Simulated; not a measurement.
# Unstable phonons of BeS

BeS, hexagonal, space group P6₃/mmc (No. 194); a = 3.271 Å and c = 5.207 Å. The phonons were computed with PBEsol from force constants that density-functional perturbation theory gave on 3 × 3 × 2 wavevectors, at the computed lattice constants.

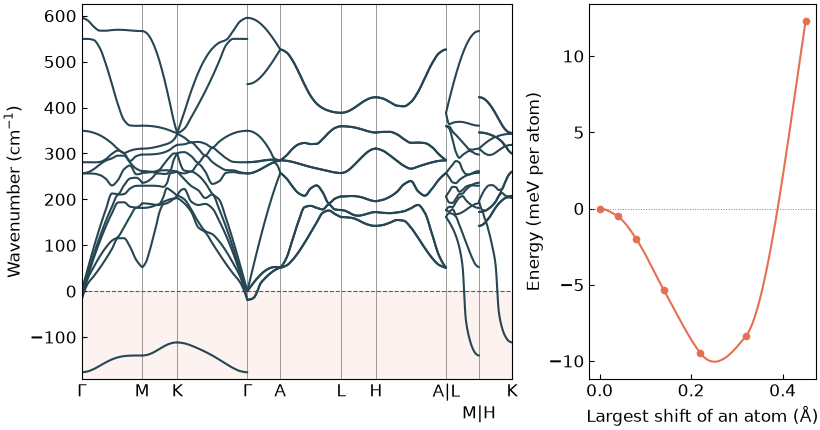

What lies below zero in the plot are imaginary frequencies. Three branches dip below zero; the softest mode has 177i cm⁻¹, at Γ. A static lattice of this kind isn't a minimum of the energy with PBEsol: displacing the atoms along the softest mode lowers it. The right-hand panel shows the energy as the atoms are moved along this pattern in the fixed cell: it falls to −9.5 meV per atom at a shift of about 0.22 Å and then rises again, one side of a double well. Interpolated over the whole Brillouin zone, roughly 3 % of the modes are imaginary.

The structure was drawn up for calculations; no measured crystal of this kind stands behind it.

Cost of the run (DFPT phonons, PBEsol, BeS, 4 atoms, k-mesh 12×12×8, cutoff 420 eV, q-mesh 3×3×2): 2.4 min of wall time on 4 threads of Arm Neoverse V2, shared host.
